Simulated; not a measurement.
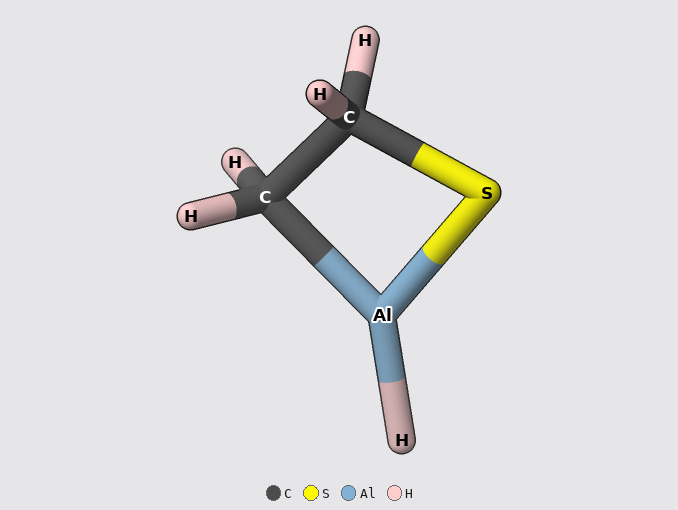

The structure as it stands in the input.

Input:

```yaml
crystal:
  periodic: [false, false, false]
  atoms:
    - {symbol: C, position_ang: [-0.438067, 0.461932, -0.538742]}
    - {symbol: C, position_ang: [0.694603, -0.587045, -0.564331]}
    - {symbol: S, position_ang: [1.068309, -1.093312, 1.190542]}
    - {symbol: Al, position_ang: [-0.524883, 0.354690, 1.408126]}
    - {symbol: H, position_ang: [-1.318742, 0.131410, -1.093342]}
    - {symbol: H, position_ang: [-0.123632, 1.417183, -0.964516]}
    - {symbol: H, position_ang: [1.616694, -0.195857, -0.994271]}
    - {symbol: H, position_ang: [0.416083, -1.488062, -1.110833]}
    - {symbol: H, position_ang: [-1.301764, 0.952761, 2.650367]}
basis:
  gaussian: {orbitals: def2-SVP}
magnetization: {spin_polarized: true, initial_magnetization: 0}
hamiltonian: {xc: {name: r2SCAN}}
md: {timestep: 0.5 fs, n_steps: 20, ensemble: nvt_nose_hoover, temperature: 700, initial_velocities: maxwell_boltzmann, seed: 300}
```

It was started with:

```sh
dft run in.yaml --threads 2 --pin off --events-out ev --progress --plain --max-ram 4352MiB
```

What the program printed (its end):

```
mean field -19578.05192883 eV, -719.4801379043 hartree, gradient 1.7e-5 eV, S^2 0.000000; 1 other end points of the search recorded, 0 dependent functions left out
the calculation of the forces begins
reference -19578.05194151 eV, -719.4801383701 hartree; 23, 23 occupied and 66, 66 virtual orbitals, 1004 factors
md step    20: t =    10.00 fs  T =   240.4 K  F+E_penalty+E_count = -19578.05192883 eV  E_kin = 0.217504 eV  conserved = -19577.83509123 eV  (35 SCF iters)
Total energy: -19578.05194151 eV, -719.4801383701 hartree
Atom 0 at    -0.484728     0.498833    -0.635830 Å, force     1.478499    -1.358215     2.154630 eV/Å
Atom 1 at     0.699964    -0.598176    -0.593515 Å, force    -0.146799     1.865824     0.241847 eV/Å
Atom 2 at     1.057622    -1.092168     1.210533 Å, force    -0.001396    -0.949369    -0.257872 eV/Å
Atom 3 at    -0.490847     0.342589     1.453672 Å, force    -0.885213     0.801737    -1.712079 eV/Å
Atom 4 at    -1.356500     0.065173    -1.124022 Å, force    -0.378460    -0.114689    -0.184999 eV/Å
Atom 5 at    -0.175662     1.390124    -1.172996 Å, force     0.098398     0.495657    -0.150930 eV/Å
Atom 6 at     1.706366    -0.213386    -0.810730 Å, force    -0.263622     0.386519    -0.615205 eV/Å
Atom 7 at     0.474904    -1.363035    -1.327086 Å, force     0.001288    -1.116884     0.243294 eV/Å
Atom 8 at    -1.439505     0.919025     2.571869 Å, force     0.097304    -0.010580     0.281313 eV/Å
Dipole moment:    -0.097410     0.177211    -0.153586 e Å
```

Self-consistency was reached.

Cost: the run behind this (9 atoms in its input) took 1.8 min on 2 threads of AMD EPYC 7R13. The host was shared, so the time is rough. The program was a development build.
